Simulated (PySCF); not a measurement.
## Electronic structure of C₅H₁₁N₂Si (SMILES CC[SiH2]N1C=C[N]C1) (doublet) in real space

```tsv
atom	x (Å)	y (Å)	z (Å)
C	3.1703	0.2227	0.0484
C	1.7157	0.6750	0.0948
Si	0.5367	-0.7822	-0.1849
N	-1.0981	-0.2344	-0.0326
C	-1.6339	1.0113	0.1296
C	-3.0145	0.8926	0.1497
N	-3.4175	-0.3521	0.0078
C	-2.2416	-1.1380	-0.1152
H	3.3662	-0.5163	0.8214
H	3.8459	1.0629	0.1997
H	3.3990	-0.2294	-0.9135
H	1.5231	1.1453	1.0607
H	1.5626	1.4444	-0.6644
H	0.7312	-1.8333	0.8239
H	0.7056	-1.3508	-1.5311
H	-1.0133	1.8786	0.2204
H	-3.7261	1.6891	0.2646
H	-2.1898	-1.8927	0.6827
H	-2.2312	-1.6835	-1.0695
```

Geometry: GFN2-xTB.

All numbers below come from UKS B3LYP, pcH-1 on C H N Si, non-relativistic, mean-field spin-orbit, GIAO (PySCF).

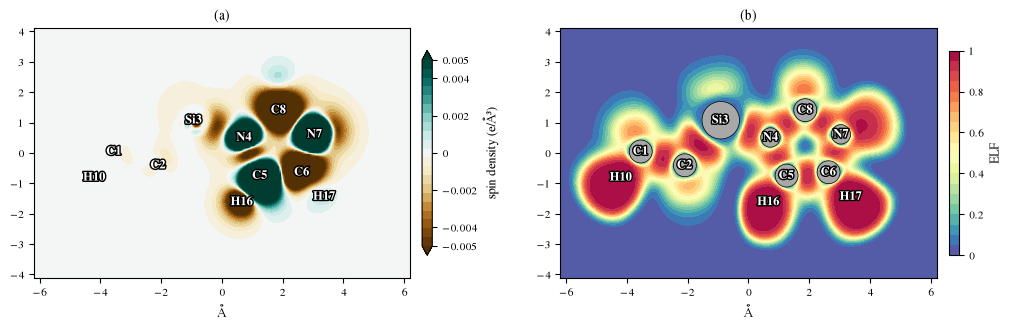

Figure 1. (a) spin density; (b) ELF on the plane of atoms C2, Si3 and N4. Grey discs cover the atomic cores in the ELF map.

Read the bonding off the picture.

- The plane passes through C, Si, N and H nuclei.
- C–N (1.32 Å): the ELF peaks at about 0.90 between the atoms (a covalent bond).
- C–C (1.39 Å): the ELF peaks at about 0.95 between the atoms; localised, covalent bonding.
- Si–N (1.73 Å): the ELF peaks at about 0.90 between the atoms; a shared but strongly polarised pair.
- C–Si (1.90 Å): the ELF peaks at about 0.95 between the atoms; a shared electron pair.
- C–H (1.07 Å): the ELF climbs to about 1 towards the hydrogen, as it does in any bond to H: a covalent bond by its length.
- The ELF also peaks beside N7, away from the bonds: non-bonding electrons, paired or unpaired.
- The unpaired spin (1 electron) lies mostly on N7 (about 0.3), C5 (about 0.3) and N4 (about 0.2), in electrons by Hirshfeld's partition.

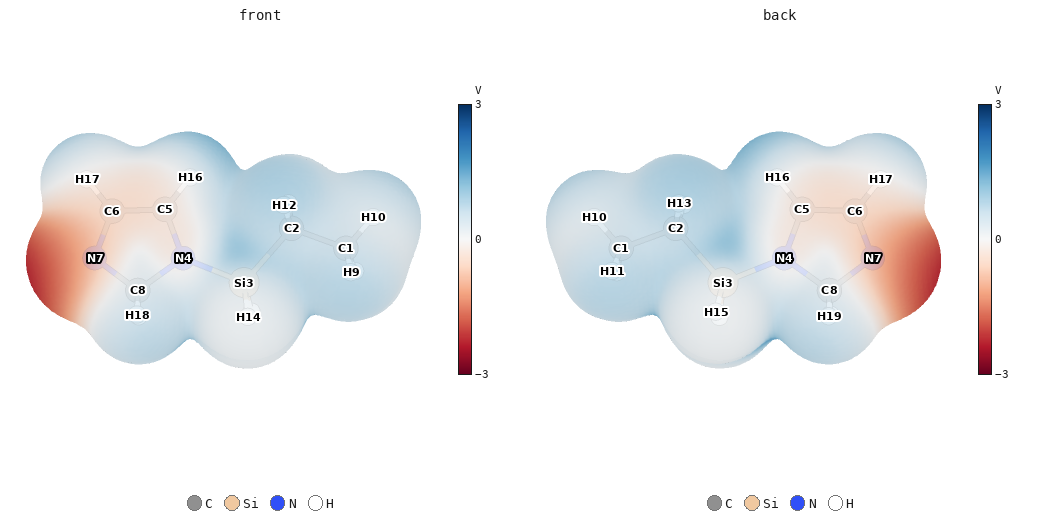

Figure 2. The electrostatic potential painted on the density surface at 0.002 e/bohr³, seen from the front and from behind; the colour scale runs from red (negative) to blue (positive).

Which sites attract a positive test charge, and which a negative one?

A positive charge is drawn to the negative regions and a negative charge to the positive ones. The most negative region (about −2.2 V) lies over N7, the most positive (about +1.4 V) over Si3. N7 is a likely acceptor of a hydrogen bond.

The PySCF run behind this (19 atoms in its input) needed 1.8 min of wall time on one thread of Arm Neoverse V2, with a peak memory of 1.1 GiB. The host was shared with other jobs, which can slow a run.
